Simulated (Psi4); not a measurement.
# [BPH4]− (SMILES [BH2-]P): UM06-L/cc-pVTZ

What is the vertical ionisation energy of [BPH4]− at UM06-L/cc-pVTZ? 

Program for the calculation: Psi4 1.11.

### 1 The structure to begin with

The species is [BPH4]− (6 atoms), meant as a doublet with charge -1. As SMILES, `[BH2-]P`. The coordinates come from a GFN2-xTB relaxation. This is one conformer, not always the lowest.

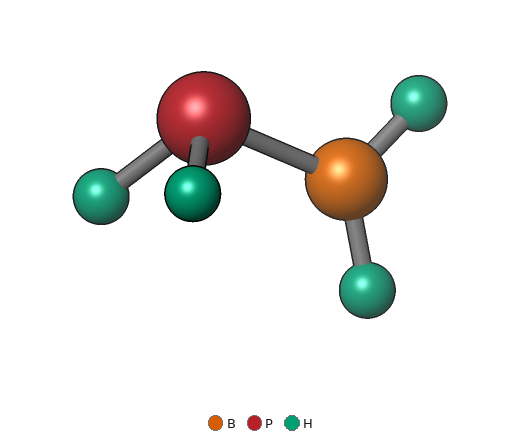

The structure, seen from a chosen angle (boron orange, phosphorus red, hydrogen teal).

### 2 A single-point energy at UM06-L/cc-pVTZ

job.py reads:

```python
import psi4

psi4.set_memory('1600 MB')
psi4.set_num_threads(1)
psi4.core.set_output_file('run.log', False)

mol = psi4.geometry("""
-1 2
B      0.058330    -0.904490    -0.063420
P      0.594500     0.859390    -0.069700
H     -1.074820    -1.226640     0.137320
H      0.887520    -1.733390    -0.266300
H     -0.421990     1.553630    -0.816460
H     -0.043540     1.451500     1.078550
units angstrom
symmetry c1
no_reorient
no_com
""")

psi4.set_options({
    'basis': 'cc-pVTZ',
    'reference': 'uks',
    'puream': True,
    'e_convergence': 1e-09,
    'd_convergence': 1e-08,
    'scf_type': 'pk',
    'dft_radial_points': 99,
    'dft_spherical_points': 590,
    'maxiter': 200,
})

e_tot, wfn = psi4.energy("M06-L", molecule=mol, return_wfn=True)
print('E =', round(e_tot, 9))
```

On the command line:

```console
$ python job.py
```

run.log, shortened:

```text
[...]
  Running in c1 symmetry.
[...]
  Nuclear repulsion =   46.180807373407774
[...]
  Multiplicity = 2
[...]
  Nalpha       = 13
  Nbeta        = 12
[...]
    Number of basis functions: 120
[...]
   @UKS iter   1:  -368.28497215655869   -1.69271e-01   5.48941e-03 DIIS/ADIIS
[...]
   @UKS iter  13:  -368.59218320221083   -2.72848e-12   4.82604e-09 DIIS
[...]
   @S^2 Observed:                7.578151057E-01
[...]
    Orbital Energies [Eh]
    ---------------------
    Alpha Occupied:
       1A    -76.525893     2A     -6.378227     3A     -6.274342
       4A     -4.385893     5A     -4.383881     6A     -4.379301
       7A     -0.387786     8A     -0.233866     9A     -0.134507
      10A     -0.117125    11A     -0.078180    12A     -0.003925
      13A      0.078636
    Alpha Virtual:
      14A      0.220729    15A      0.226121    16A      0.268287
      17A      0.313069    18A      0.336511    19A      0.348049
      20A      0.369413    21A      0.377009    22A      0.409419
      23A      0.413322    24A      0.459375    25A      0.478930
[...]
  @UKS Final Energy:  -368.59218320221083
   => Energetics <=
    Nuclear Repulsion Energy =             46.1808073734077738
    One-Electron Energy =                -604.6780427060133434
    Two-Electron Energy =                 218.9209967939906392
    DFT Exchange-Correlation Energy =     -29.0159446635959171
    Empirical Dispersion Energy =           0.0000000000000000
    VV10 Nonlocal Energy =                  0.0000000000000000
    Total Energy =                       -368.5921832022108333
[...]
 Multipole Moments:
 ------------------------------------------------------------------------------------
     Multipole            Electronic (a.u.)      Nuclear  (a.u.)        Total (a.u.)
 ------------------------------------------------------------------------------------
 L = 1.  Multiply by 2.5417464519 to convert [e a0] to [Debye]
 Dipole X            :        -16.7868212           16.1691014           -0.6177198
 Dipole Y            :        -15.5895445           15.8992108            0.3096663
 Dipole Z            :          2.4644473           -2.3233994            0.1410479
 Magnitude           :                                                    0.7052414
[...]
```

Standard output:

```text
E = -368.592183202
```

Run time: 2 min. Hardware: 1 thread of Intel Xeon Platinum 8259CL at 2.50GHz (Skylake/Cascade Lake), shared host; peak memory 0.94 GiB.

### 3 Singlet neutral BPH4

job.inp reads:

```
memory 1.6 GB

molecule mol {
  B
  P 1 R2
  H 1 R3 2 A3
  H 1 R4 3 A4 2 D4
  H 2 R5 1 A5 4 D5
  H 2 R6 5 A6 1 D6

  R2 = 1.843581
  R3 = 1.195034
  A3 = 122.2939
  R4 = 1.18987
  A4 = 120.10823
  D4 = 179.85719
  R5 = 1.439747
  A5 = 104.93863
  D5 = 136.39751
  R6 = 1.440891
  A6 = 84.40769
  D6 = -104.24065
  symmetry c1
}

set basis cc-pVTZ
set puream true
set e_convergence 1e-09
set d_convergence 1e-08
set scf_type pk
set dft_radial_points 99
set dft_spherical_points 590

E, wfn = energy('m06-l', return_wfn=True)
oeprop(wfn, 'MAYER_INDICES', 'QUADRUPOLE', 'WIBERG_LOWDIN_INDICES')
```

On the command line:

```console
$ psi4 job.inp job.out -n 1
```

job.out, shortened:

```text
[...]
  Running in c1 symmetry.
[...]
  Nuclear repulsion =   46.180807136878514
[...]
  Multiplicity = 1
[...]
  Nalpha       = 12
  Nbeta        = 12
[...]
    Number of basis functions: 120
[...]
   @RKS iter   1:  -368.45704772762980   -3.41347e-01   3.58674e-03 ADIIS/DIIS
[...]
   @RKS iter  12:  -368.56961265509324   -2.04636e-12   4.71436e-09 DIIS
[...]
    Orbital Energies [Eh]
    ---------------------
    Doubly Occupied:
       1A    -76.743230     2A     -6.676632     3A     -6.494652
       4A     -4.605787     5A     -4.604327     6A     -4.599325
       7A     -0.617794     8A     -0.465900     9A     -0.354096
      10A     -0.347647    11A     -0.321747    12A     -0.219489
[...]
  @RKS Final Energy:  -368.56961265509324
   => Energetics <=
    Nuclear Repulsion Energy =             46.1808071368785136
    One-Electron Energy =                -599.0811109118683362
    Two-Electron Energy =                 213.1259825779815458
    DFT Exchange-Correlation Energy =     -28.7952914580848756
    Empirical Dispersion Energy =           0.0000000000000000
    VV10 Nonlocal Energy =                  0.0000000000000000
    Total Energy =                       -368.5696126550932377
[...]
 Multipole Moments:
 ------------------------------------------------------------------------------------
     Multipole            Electronic (a.u.)      Nuclear  (a.u.)        Total (a.u.)
 ------------------------------------------------------------------------------------
 L = 1.  Multiply by 2.5417464519 to convert [e a0] to [Debye]
 Dipole X            :          0.0099200           -0.0125702           -0.0026502
 Dipole Y            :         -1.4622479            1.7515755            0.2893276
 Dipole Z            :          0.8994872           -1.1151425           -0.2156553
 Magnitude           :                                                    0.3608666
 L = 2.  Multiply by 1.3450342976 to convert [e a0^2] to [Debye ang]
 Quadrupole XX       :        -21.4033803            6.6862451          -14.7171352
 Quadrupole XY       :         -0.0091693            0.0122008            0.0030315
[...]
```

It took 80 s on 1 thread of Intel Xeon Platinum 8259CL at 2.50GHz (Skylake/Cascade Lake), shared host; peak memory 0.94 GiB.

### 4 What came out

Level: UM06-L/cc-pVTZ.

| quantity | value |
| --- | --- |
| doublet [BPH4]−: total energy | -368.59218 Eh |
| doublet [BPH4]−: HOMO energy (highest over α and β) | 2.14 eV |
| doublet [BPH4]−: LUMO energy (lowest over α and β) | 3.84 eV |
| doublet [BPH4]−: ⟨S²⟩ | 0.758 |
| singlet neutral BPH4: total energy | -368.56961 Eh |
| singlet neutral BPH4: dipole moment | 0.92 D |
| singlet neutral BPH4: HOMO energy | -5.97 eV |
| singlet neutral BPH4: LUMO energy | -3.12 eV |
| singlet neutral BPH4: HOMO–LUMO gap | 2.85 eV |
| vertical ionisation energy (to the singlet neutral) | 0.614 eV |

In words: The vertical ionisation energy comes to 0.61 eV (59.3 kJ/mol). Only the singlet of the ionised species was computed; a triplet could lie lower. The HOMO (doublet [BPH4]−) lies at positive energy, 2.14 eV, as semi-local functionals often give for anions; only total energies tell whether the electron is bound.
